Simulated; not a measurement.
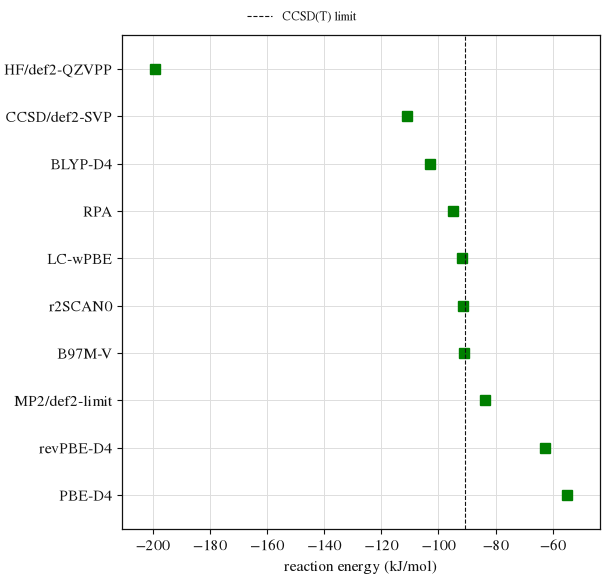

Electronic reaction energy of CH₈AlB₂N (CB[BH][AlH][NH2]) + BH₃O (BO) → AlBNH₅O (B[O][AlH][NH2]) + CH₆B₂ (BBC) (SMILES in brackets) at several levels (functionals in def2-TZVPP unless a basis is named), isolated molecules at PBE0-D4 triple-zeta geometries, minima by their frequencies, no zero-point or thermal terms. The line is frozen-core CCSD(T) at the basis limit (MP2 extrapolated from triple and quadruple zeta, plus CCSD(T) less MP2 in a smaller set). RPA holds a correlation term that converges slowly with the basis, so part of the distance to the limit is basis error. No dispersion term is added to LC-wPBE and r2SCAN0. The distance of CCSD/def2-SVP to the limit includes basis error.

### What range do the values span, the line included?

From −199.2 kJ/mol (HF/def2-QZVPP) to −55.2 kJ/mol (PBE-D4).

### What do zero-point energy and temperature add?

Zero-point change −11.3 kJ/mol; at 298.15 K and 1 bar the CCSD(T) limit plus thermal terms gives an enthalpy of reaction of −100.5 and a free energy of −106.6 kJ/mol (harmonic PBE0-D4 modes, ideal gas).

Caveats: one conformer of each flexible molecule.
